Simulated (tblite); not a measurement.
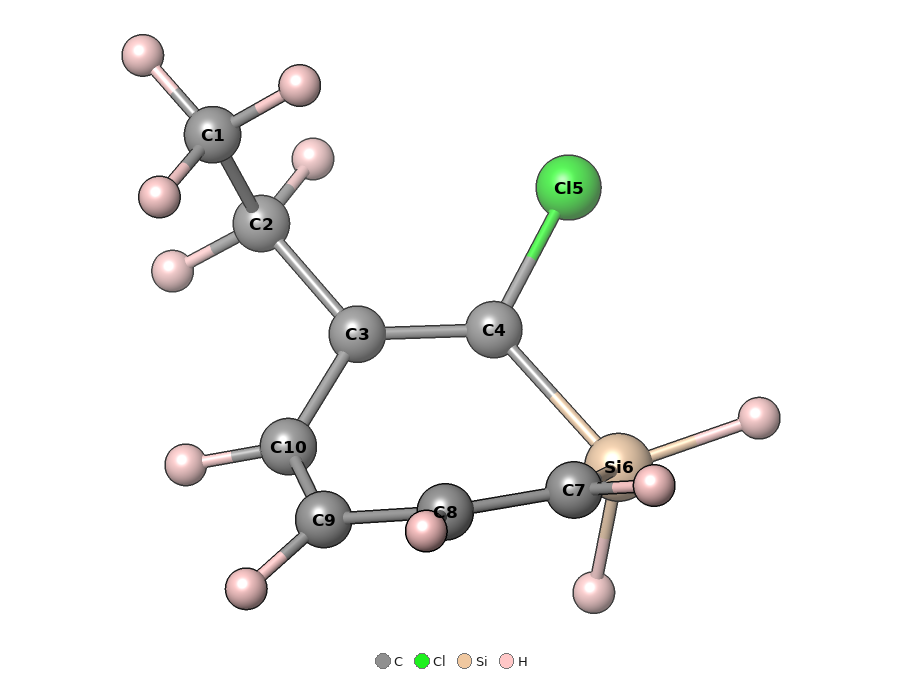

Distant atoms are faded towards the background colour. Computed geometry: GFN2-xTB optimisation. A GFN2-xTB frequency run at this geometry shows a minimum.

> What is the conformation of the ring C3–C4–Si6–C7–C8–C9–C10?

It is puckered. The Cremer–Pople amplitude Q is 0.86 Å.

> Give the torsion angles round the ring, beginning with the bond from its second to its third atom.

−53°, 52°, −1°, −38°, −3°, 40°, 2°.

Time and hardware: the GFN2-xTB harmonic vibrations run behind this took 3.8 s (wall time) on one thread of Intel Xeon at 2.5 GHz. Shared host.
